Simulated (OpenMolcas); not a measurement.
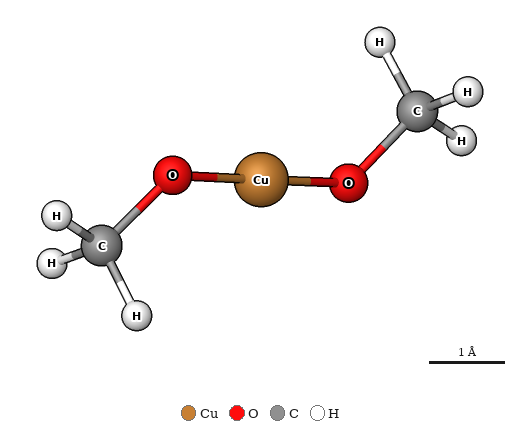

**Figure 1.** The structure as given in the input (ball-and-stick view, seen at a tilt). Sticks mark near contacts. Bond lengths as drawn: Cu–O 1.69 Å, C–H 1.10 Å and C–O 1.38 Å.

## Single-point calculation of C₂H₆CuO₂ (part 1 of 3)

C₂H₆CuO₂ (Cu(OMe)2), multiplicity 2, SMILES C[O][Cu][O]C, computed with HF/ANO-R0, ROHF, sfX2C (OpenMolcas 26.06).

The geometry comes from this level: GFN2-xTB.

Input:
```
* C2H6CuO2 Hartree-Fock

&GATEWAY
  Coord=mol.xyz
  Basis=ANO-R0
  Group=NoSym

&SEWARD

&SCF
  UHF
  Spin=2
  PrOrbitals=1 1

&RASSCF
  FileOrb=$Project.UnaOrb
  Spin=2
  Nactel=1 0 0
  Inactive=31
  Ras2=1
  OutOrbitals=Canonical
  OrbListing=Nothing
```

File mol.xyz:
```
11

Cu     0.032320     0.000370    -0.000780
O      0.025340    -0.212450     1.679290
C      0.085270    -1.373800     2.428010
H     -0.752870    -2.043550     2.193000
H      0.045770    -1.112640     3.492240
H      1.011960    -1.928580     2.231170
O      0.012740     0.213390    -1.681620
C     -0.092480     1.373710    -2.427430
H     -1.030060     1.903620    -2.209830
H     -0.069720     1.113800    -3.492370
H      0.731720     2.066130    -2.211690
```

Machine: 1 thread of Arm Neoverse V2, 24 GiB of memory available, shared host.

Run as:
```bash
export MOLCAS_MEM=1860
pymolcas step1.inp > step1.log
```

Output:
```
--- Start Module: gateway ---

                                              &GATEWAY

                       available to each process: 1.9 GB of memory, 1 thread

++    Symmetry information:
      ---------------------

                    Character Table for C1

                             E
                    a        1  x, y, xy, Rz, z, xz, Ry, yz, Rx, I
--

++    Basis set information:
      ----------------------

      Basis set label: CU.ANO-R...4S2P1D.

      Electronic valence basis set:
      ------------------
      Associated Effective Charge  29.000000 au
      Associated Actual Charge     29.000000 au
      Nuclear Model: Finite nucleus - Gaussian distribution
        Gaussian exponent, Xi/bohr**(-2):  2.76660E+08

      Shell  nPrim  nBasis  Cartesian Spherical Contaminant
         s      21       4        X
         p      13       2        X
         d       9       1                 X

      Basis set label: O.ANO-R...2S1P.

      Electronic valence basis set:
      ------------------
      Associated Effective Charge   8.000000 au
      Associated Actual Charge      8.000000 au
      Nuclear Model: Finite nucleus - Gaussian distribution
        Gaussian exponent, Xi/bohr**(-2):  5.86314E+08

      Shell  nPrim  nBasis  Cartesian Spherical Contaminant
         s      13       2        X
         p       8       1        X

      Basis set label: C.ANO-R...2S1P.

      Electronic valence basis set:
      ------------------
      Associated Effective Charge   6.000000 au
      Associated Actual Charge      6.000000 au
      Nuclear Model: Finite nucleus - Gaussian distribution
        Gaussian exponent, Xi/bohr**(-2):  6.80775E+08

      Shell  nPrim  nBasis  Cartesian Spherical Contaminant
         s      12       2        X
         p       7       1        X

      Basis set label: H.ANO-R...1S.

      Electronic valence basis set:
      ------------------
      Associated Effective Charge   1.000000 au
      Associated Actual Charge      1.000000 au
      Nuclear Model: Finite nucleus - Gaussian distribution
        Gaussian exponent, Xi/bohr**(-2):  2.12482E+09

      Shell  nPrim  nBasis  Cartesian Spherical Contaminant
         s       7       1        X

      Basis set label: O.ANO-R...2S1P.

      Electronic valence basis set:
      ------------------
      Associated Effective Charge   8.000000 au
      Associated Actual Charge      8.000000 au
      Nuclear Model: Finite nucleus - Gaussian distribution
        Gaussian exponent, Xi/bohr**(-2):  5.86314E+08

      Shell  nPrim  nBasis  Cartesian Spherical Contaminant
         s      13       2        X
         p       8       1        X

      Basis set label: C.ANO-R...2S1P.

      Electronic valence basis set:
      ------------------
      Associated Effective Charge   6.000000 au
      Associated Actual Charge      6.000000 au
      Nuclear Model: Finite nucleus - Gaussian distribution
        Gaussian exponent, Xi/bohr**(-2):  6.80775E+08

      Shell  nPrim  nBasis  Cartesian Spherical Contaminant
         s      12       2        X
         p       7       1        X

      Basis set label: H.ANO-R...1S.

      Electronic valence basis set:
      ------------------
      Associated Effective Charge   1.000000 au
      Associated Actual Charge      1.000000 au
      Nuclear Model: Finite nucleus - Gaussian distribution
        Gaussian exponent, Xi/bohr**(-2):  2.12482E+09

      Shell  nPrim  nBasis  Cartesian Spherical Contaminant
         s       7       1        X
--

++    Molecular structure info:
      -------------------------

                    ************************************************
                    **** Cartesian Coordinates / bohr, angstrom ****
                    ************************************************

     Center  Label                x              y              z                     x              y              z
        1      CU1              0.061076       0.000699      -0.001474              0.032320       0.000370      -0.000780
        2      O2               0.047886      -0.401472       3.173398              0.025340      -0.212450       1.679290
        3      C3               0.161137      -2.596106       4.588274              0.085270      -1.373800       2.428010
        4      H4              -1.422718      -3.861750       4.144169             -0.752870      -2.043550       2.193000
        5      H5               0.086493      -2.102585       6.599377              0.045770      -1.112640       3.492240
        6      H6               1.912327      -3.644488       4.216300              1.011960      -1.928580       2.231170
        7      O7               0.024075       0.403249      -3.177801              0.012740       0.213390      -1.681620
        8      C8              -0.174762       2.595936      -4.587178             -0.092480       1.373710      -2.427430
        9      H9              -1.946531       3.597320      -4.175973             -1.030060       1.903620      -2.209830
       10      H10             -0.131752       2.104777      -6.599623             -0.069720       1.113800      -3.492370
       11      H11              1.382750       3.904420      -4.179488              0.731720       2.066130      -2.211690

                    ***************************************
                    *    InterNuclear Distances / bohr    *
                    ***************************************

               1 CU1           2 O2            3 C3            4 H4            5 H5            6 H6
    1 CU1      0.000000
    2 O2       3.200270        0.000000
    3 C3       5.274390        2.613640        0.000000
    4 H4       5.857176        3.883116        2.075495        0.000000
    5 H5       6.927892        3.825259        2.072117        3.376451        0.000000
    6 H6       5.874023        3.883418        2.074641        3.342893        3.374936        0.000000
    7 O7       3.201948        6.402021        8.326274        8.596201       10.093380        8.638426
    8 C8       5.274424        8.322293       10.547940       10.931401       12.136036       10.990908
    9 H9       5.864522        8.601239       10.936765       11.186460       12.358410       11.737327
   10 H10      6.928196       10.090862       12.138909       12.356986       13.855076       12.418394
   11 H11      5.868702        8.624820       10.982842       11.724646       12.407592       11.302908

               7 O7            8 C8            9 H9           10 H10          11 H11
    7 O7       0.000000
    8 C8       2.614145        0.000000
    9 H9       3.883521        2.076301        0.000000
   10 H10      3.824702        2.071961        3.375676        0.000000
   11 H11      3.886846        2.074653        3.343417        3.374831        0.000000

                    *******************************************
                    *    InterNuclear Distances / angstrom    *
                    *******************************************

               1 CU1           2 O2            3 C3            4 H4            5 H5            6 H6
    1 CU1      0.000000
    2 O2       1.693510        0.000000
    3 C3       2.791087        1.383079        0.000000
    4 H4       3.099484        2.054857        1.098305        0.000000
    5 H5       3.666082        2.024240        1.096517        1.786741        0.000000
    6 H6       3.108399        2.055016        1.097853        1.768983        1.785939        0.000000
    7 O7       1.694398        3.387804        4.406074        4.548914        5.341187        4.571258
    8 C8       2.791105        4.403968        5.581729        5.784648        6.422114        5.816138
    9 H9       3.103371        4.551579        5.787487        5.919620        6.539789        6.211126
   10 H10      3.666243        5.339854        6.423634        6.539035        7.331790        6.571531
   11 H11      3.105583        4.564058        5.811870        6.204415        6.565815        5.981241

               7 O7            8 C8            9 H9           10 H10          11 H11
    7 O7       0.000000
    8 C8       1.383346        0.000000
    9 H9       2.055071        1.098731        0.000000
   10 H10      2.023945        1.096434        1.786331        0.000000
   11 H11      2.056831        1.097859        1.769260        1.785883        0.000000

                    **************************************
                    *    Valence Bond Angles / degree    *
                    **************************************
                          Atom centers                 Phi
                      2 O2       3 C3       4 H4       111.29
                      2 O2       3 C3       5 H5       108.90
                      2 O2       3 C3       6 H6       111.34
                      4 H4       3 C3       5 H5       108.99
                      4 H4       3 C3       6 H6       107.32
                      5 H5       3 C3       6 H6       108.95
                      7 O7       8 C8       9 H9       111.26
                      7 O7       8 C8      10 H10      108.86
                      7 O7       8 C8      11 H11      111.47
                      9 H9       8 C8      10 H10      108.93
                      9 H9       8 C8      11 H11      107.31
                     10 H10      8 C8      11 H11      108.95
--

            Nuclear Potential Energy            341.52688551 au

--- Stop Module: gateway /rc=_RC_ALL_IS_WELL_ ---

--- Start Module: seward ---

                                              &SEWARD

                       available to each process: 1.9 GB of memory, 1 thread

               SEWARD will generate:
                  Multipole Moment integrals up to order  2
                  Kinetic Energy integrals
                  Nuclear Attraction integrals (finite nuclei - Gaussian type)
                  One-Electron Hamiltonian integrals
                  Velocity integrals
                  Relativistic X2C integrals
                  Orbital angular momentum around (  0.0377   0.0005  -0.0012 )
                  Velocity quadrupole around (  0.0377   0.0005  -0.0012 )
                  Atomic mean-field integrals
                  Two-Electron Repulsion integrals

                   Integrals are discarded if absolute value <: 1.00E-14
                   Integral cutoff threshold is set to       <: 1.00E-16

            Nuclear Potential Energy            341.52688551 au

      Basis set specifications :
      Symmetry species         a
      Basis functions           41

--- Stop Module: seward /rc=_RC_ALL_IS_WELL_ ---
--- Module seward spent 3 seconds ---

--- Start Module: scf ---

                                                &SCF

                       available to each process: 1.9 GB of memory, 1 thread

++    Input section:
      --------------

      Header of the integral files:

      Cartesian coordinates in angstrom:
      -----------------------------------------------------
      No.  Label        X            Y            Z
      -----------------------------------------------------
       1   CU1        0.03232000   0.00037000  -0.00078000
       2   O2         0.02534000  -0.21245000   1.67929000
       3   C3         0.08527000  -1.37380000   2.42801000
       4   H4        -0.75287000  -2.04355000   2.19300000
       5   H5         0.04577000  -1.11264000   3.49224000
       6   H6         1.01196000  -1.92858000   2.23117000
       7   O7         0.01274000   0.21339000  -1.68162000
       8   C8        -0.09248000   1.37371000  -2.42743000
       9   H9        -1.03006000   1.90362000  -2.20983000
      10   H10       -0.06972000   1.11380000  -3.49237000
      11   H11        0.73172000   2.06613000  -2.21169000
      -----------------------------------------------------
      Nuclear repulsion energy =  341.52688551
--

++    Orbital specifications:
      -----------------------

      Symmetry species               1
                                     a
      Frozen orbitals                0
      Occupied orbitals alpha       32
      Occupied orbitals beta        31
      Secondary orbitals alpha       9
      Secondary orbitals beta       10
      Deleted orbitals               0
      Total number of orbitals      41
      Number of basis functions     41
--

      Molecular charge                           0.000

++    Optimization specifications:
      ----------------------------

      SCF Algorithm: Conventional USCF
      D(i)-D(i-1) density differences are used
      Number of density matrices in core                 5
      Maximum number of NDDO SCF iterations            400
      Maximum number of HF SCF iterations              400
      Threshold for SCF energy change             1.00E-09
      Threshold for density matrix                1.00E-04
      Threshold for Fock matrix                   1.50E-04
      Threshold for linear dependence             1.00E-09
      Threshold at which DIIS is turned on        1.50E-01
      Maximum depth in the DIIS procedure                5
      Maximum depth in the BFGS Hessian update          30
      Threshold at which QNR/C2DIIS is turned on  7.50E-02
      Threshold for Norm(delta) (QNR/C2DIIS)      1.00E-03
      All orbitals punched on: UHFORB
--

      Input vectors read from INPORB
      Orbital file label: *Guess orbitals

++ Convergence information
                               UHF SCF        iterations: Energy and convergence statistics

Iter     Tot. SCF        One-elec.       Two-elec.     Energy      Max Dij or  Max Fij      DNorm      TNorm      AccCon     Time
         Energy          Energy          Energy        Change      Delta Norm                                                in Sec.

 The total and one-electron energies are shifted by a value of      1000. a.u.
```

Time and hardware: the OpenMolcas run behind this (11 atoms in its input) took 7.5 s on one thread of Arm Neoverse V2. The machine was shared with other jobs, which can slow a run.
